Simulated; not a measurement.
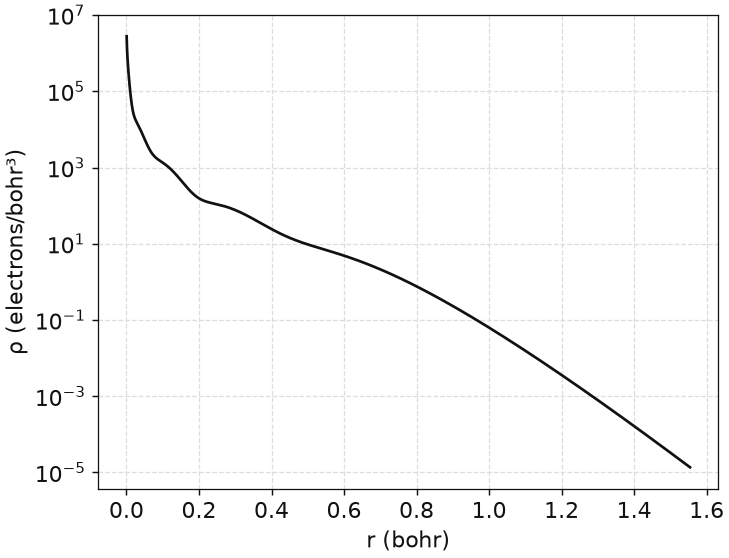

The Np⁴⁰⁺ ion; electrons: [Kr] 4d10 5s2 5p5 (high spin). Level of theory: scalar-relativistic Kohn-Sham, r2SCAN, spin-polarised, spherical densities, finite nucleus. Computed with the in-house radial solver.

```
Z 93
configuration [Kr] 4d10 5s2 5p5 6s0 4f0
relativity scalar-relativistic
functional r2scan,r2scan
spin polarised
nucleus finite rms 5.7436 fm
c 137.035999084
```

The plot shows the electron density ρ(r) on a logarithmic scale.

Question: What does the plot show?

Answer: The density falls from 2.8×10⁶ electrons/bohr³ at the inner end (r = 0.00054 bohr) to 0.001 at r = 1.28 bohr, a common measure of the size of an atom or ion. The steps in the slope mark the shells; the radial density has its minima at 0.017, 0.073 and 0.21 bohr.

Run time: the run behind this took 0.15 s on one thread (processor not recorded).
